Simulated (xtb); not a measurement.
# HfH4S2O2 (SMILES [OH][Hf]([OH])([SH])[SH]) at GFN2-xTB

Aim: the vertical ionisation energy of HfH4S2O2 at GFN2-xTB, from 2 runs. 

The calculation is run with xtb 6.7.1.

4 further runs of the same task are left out: 4 set aside as unsound or not needed.

### Step 1. The system as given

HfH4S2O2: 9 atoms, total charge 0, spin state singlet. As SMILES, `[OH][Hf]([OH])([SH])[SH]`. Geometry: a GFN2-xTB relaxation, a rough one for these elements and not checked as a minimum. This is one conformer, not always the lowest.

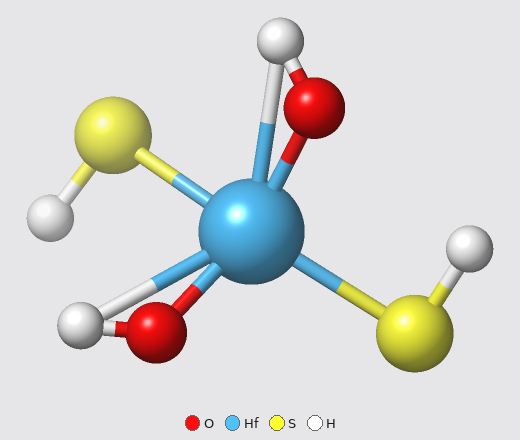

Viewed from a chosen angle; oxygen red, hafnium blue, sulfur yellow, hydrogen white.

### Step 2. Energy and gradient at GFN2-xTB

in.coord reads:

```
$coord angs
    -1.4032500     0.1292100     1.2247300  O
    -0.0667300    -0.2334200    -0.0174300  Hf
     1.7842900    -0.4252200    -0.0871200  O
    -0.5513400    -2.5675400    -0.5644900  S
     0.0060700     2.1417500    -0.7812300  S
    -1.6224800     0.9905000     1.5956900  H
     2.3466200     0.3440900    -0.2312600  H
     0.7501900    -2.8165400    -0.7110700  H
    -1.2433700     2.4371700    -0.4278300  H
$end
```

Command:

```bash
xtb in.coord --grad --gfn2 --json --parallel 1 | tee xtb.out
```

The log of the run:

```text
* xtb version 6.7.1
[...]
          :  # basis functions                  42          :
[...]
          :  # electrons                        32          :
[...]
          :  Hamiltonian                  GFN2-xTB          :
[...]
          :  net charge                          0          :
          :  unpaired electrons                  0          :
[...]
   *** convergence criteria satisfied after 19 iterations ***
[...]
         ::                     SUMMARY                     ::
         :::::::::::::::::::::::::::::::::::::::::::::::::::::
         :: total energy             -18.243770695289 Eh    ::
         :: gradient norm              0.000382280296 Eh/a0 ::
         :: HOMO-LUMO gap              2.383357514504 eV    ::
         ::.................................................::
         :: SCC energy               -18.320968957556 Eh    ::
         :: -> isotropic ES            0.065819496247 Eh    ::
         :: -> anisotropic ES         -0.006429889263 Eh    ::
         :: -> anisotropic XC          0.000391408273 Eh    ::
         :: -> dispersion             -0.005530045404 Eh    ::
         :: repulsion energy           0.077198262267 Eh    ::
         :: add. restraining           0.000000000000 Eh    ::
         :: total charge              -0.000000000000 e     ::
         :::::::::::::::::::::::::::::::::::::::::::::::::::::
[...]
        16        2.0000           -0.3850617             -10.4781 (HOMO)
        17                         -0.2974749              -8.0947 (LUMO)
[...]
     #   Z          covCN         q      C6AA      α(0)
     1   8 O        1.503    -0.636    26.171     6.899
     2  72 Hf       3.176     1.067   133.926    24.912
     3   8 O        1.503    -0.640    26.270     6.912
     4  16 S        1.722    -0.374   157.461    21.122
     5  16 S        1.718    -0.431   160.167    21.303
     6   1 H        0.872     0.316     0.666     1.278
     7   1 H        0.918     0.320     0.653     1.264
     8   1 H        0.927     0.199     1.104     1.643
     9   1 H        0.923     0.179     1.213     1.723
[...]
     #   Z sym  total        # sym  WBO       # sym  WBO       # sym  WBO
 ---------------------------------------------------------------------------
     1   8 O    2.002 --     2 Hf   0.908     6 H    0.854
     2  72 Hf   3.805 --     4 S    0.964     1 O    0.908     3 O    0.902
                             5 S    0.890
     3   8 O    1.997 --     2 Hf   0.902     7 H    0.853
     4  16 S    2.188 --     2 Hf   0.964     8 H    0.916     5 S    0.140
     5  16 S    2.128 --     9 H    0.931     2 Hf   0.890     4 S    0.140
     6   1 H    0.900 --     1 O    0.854
     7   1 H    0.898 --     3 O    0.853
     8   1 H    0.960 --     4 S    0.916
     9   1 H    0.967 --     5 S    0.931
 ---------------------------------------------------------------------------
[...]
molecular dipole:
                 x           y           z       tot (Debye)
 q only:        0.090       0.523       0.036
   full:        0.184       0.817       0.363       2.319
molecular quadrupole (traceless):
[...]
          | TOTAL ENERGY              -18.243770695289 Eh   |
          | GRADIENT NORM               0.000382280296 Eh/α |
          | HOMO-LUMO GAP               2.383357514504 eV   |
           -------------------------------------------------
[...]
```

Standard error:

```text
normal termination of xtb
```

Run time: 0.034 s. Hardware: 1 thread of Intel Xeon 6975P-C (Granite Rapids), shared host.

### Step 3. The doublet cation

.CHRG reads:

```
1
```

.UHF reads:

```
1
```

coord reads:

```
$coord
     -2.651758184381      0.244171512563      2.314404276613  o
     -0.126101424296     -0.441099872010     -0.032937926352  hf
      3.371819426909     -0.803549342713     -0.164632939977  o
     -1.041881601551     -4.851947414022     -1.066731500090  s
      0.011470637576      4.047320927417     -1.476310740341  s
     -3.066042842683      1.871773726442      3.015417079804  h
      4.434469118569      0.650235862222     -0.437018063581  h
      1.417653641433     -5.322489219053     -1.343727555438  h
     -2.349628771576      4.605583819154     -0.808481527899  h
$end
```

Command:

```bash
xtb coord --grad --parallel 1 > run.log 2> xtb.err
```

The log of the run:

```text
* xtb version 6.7.1
[...]
          :  # basis functions                  42          :
[...]
          :  # electrons                        31          :
[...]
          :  Hamiltonian                  GFN2-xTB          :
[...]
          :  net charge                          1          :
          :  unpaired electrons                  1          :
[...]
   *** convergence criteria satisfied after 31 iterations ***
[...]
         ::                     SUMMARY                     ::
         :::::::::::::::::::::::::::::::::::::::::::::::::::::
         :: total energy             -17.754247881949 Eh    ::
         :: gradient norm              0.023932699762 Eh/a0 ::
         :: HOMO-LUMO gap              3.273680350203 eV    ::
         ::.................................................::
         :: SCC energy               -17.831446144214 Eh    ::
         :: -> isotropic ES            0.129114598252 Eh    ::
         :: -> anisotropic ES         -0.003469254455 Eh    ::
         :: -> anisotropic XC         -0.001597819914 Eh    ::
         :: -> dispersion             -0.005102890778 Eh    ::
         :: repulsion energy           0.077198262265 Eh    ::
         :: add. restraining           0.000000000000 Eh    ::
         :: total charge               1.000000000001 e     ::
         :::::::::::::::::::::::::::::::::::::::::::::::::::::
[...]
        16        1.1570           -0.5915507             -16.0969 (HOMO)
        17                         -0.4712451             -12.8232 (LUMO)
[...]
     #   Z          covCN         q      C6AA      α(0)
     1   8 o        1.503    -0.587    24.982     6.740
     2  72 hf       3.176     1.061   134.181    24.936
     3   8 o        1.503    -0.595    25.187     6.768
     4  16 s        1.722     0.012   140.536    19.955
     5  16 s        1.718    -0.066   143.763    20.183
     6   1 h        0.872     0.352     0.577     1.190
     7   1 h        0.918     0.354     0.570     1.181
     8   1 h        0.927     0.244     0.899     1.483
     9   1 h        0.923     0.226     0.977     1.545
[...]
     #   Z sym  total        # sym  WBO       # sym  WBO       # sym  WBO
 ---------------------------------------------------------------------------
     1   8 o    2.079 --     2 hf   0.987     6 h    0.828
     2  72 hf   3.812 --     1 o    0.987     3 o    0.981     4 s    0.881
                             5 s    0.824
     3   8 o    2.072 --     2 hf   0.981     7 h    0.828
     4  16 s    2.308 --     8 h    0.898     2 hf   0.881     5 s    0.350
     5  16 s    2.263 --     9 h    0.914     2 hf   0.824     4 s    0.350
     6   1 h    0.876 --     1 o    0.828
     7   1 h    0.875 --     3 o    0.828
     8   1 h    0.940 --     4 s    0.898
     9   1 h    0.948 --     5 s    0.914
 ---------------------------------------------------------------------------
[...]
molecular dipole:
                 x           y           z       tot (Debye)
 q only:       -0.293       0.170      -0.815
   full:       -0.278       0.400      -0.686       2.139
molecular quadrupole (traceless):
[...]
          | TOTAL ENERGY              -17.754247881949 Eh   |
          | GRADIENT NORM               0.023932699762 Eh/α |
          | HOMO-LUMO GAP               3.273680350203 eV   |
           -------------------------------------------------
[...]
```

Standard error:

```text
normal termination of xtb
```

It took 0.038 s on 1 thread of Intel Xeon 6975P-C (Granite Rapids), shared host.

### Step 4. Outcome

Level: GFN2-xTB.

| quantity | value |
| --- | --- |
| singlet HfH4S2O2: total energy | -18.24377 Eh |
| singlet HfH4S2O2: dipole moment | 2.32 D |
| singlet HfH4S2O2: HOMO energy | -10.48 eV |
| singlet HfH4S2O2: LUMO energy | -8.09 eV |
| singlet HfH4S2O2: HOMO–LUMO gap | 2.38 eV |
| singlet HfH4S2O2: dispersion energy | -14.52 kJ/mol |
| singlet HfH4S2O2: largest force on an atom | 0.012 eV/Å |
| singlet HfH4S2O2: mean polarisability (D4 model) | 87.1 bohr³ |
| doublet cation: total energy | -17.75425 Eh |
| doublet cation: HOMO energy (partly filled) | -16.10 eV |
| doublet cation: LUMO energy | -12.82 eV |
| doublet cation: dispersion energy | -13.40 kJ/mol |
| doublet cation: largest force on an atom | 0.595 eV/Å |
| doublet cation: mean polarisability (D4 model) | 84.0 bohr³ |
| vertical ionisation energy (to the doublet cation) | 13.321 eV |

What this shows: Removing an electron at fixed nuclei costs 13.32 eV (307 kcal/mol). No empirical shift is applied, and without it xTB methods put this difference several eV too high.
